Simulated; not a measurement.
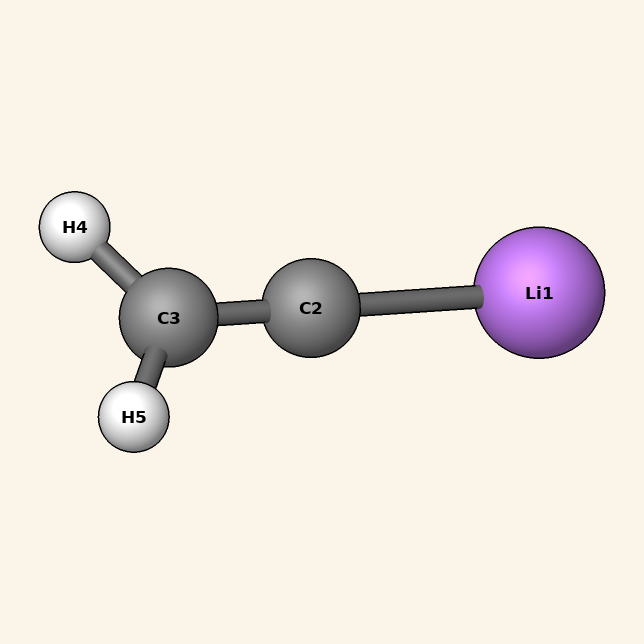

The questions are on Mulliken charges. The species has charge +1 and is a spin singlet. Computed geometry: PBE-D4/def2-SVP optimisation. No frequency run is at hand to confirm it as a minimum. Properties computed with RKS PBE-D4/def2-SVP.

### Which atom carries the highest charge (most positive or least negative)?

Li1 (0.87 e).

### And the lowest?

C3 (−0.14 e).

List the Mulliken charges.

```csv
atom,value (e)
Li1,0.87
C2,−0.12
C3,−0.14
H4,0.19
H5,0.19
```

Mulliken values depend strongly on the basis set and can even reverse the polarity of a bond.

Timing: the run behind this (5 atoms in its input) took 8 s (wall time) on 2 threads of AMD EPYC 9R45. The host was shared, and the program was a development build.
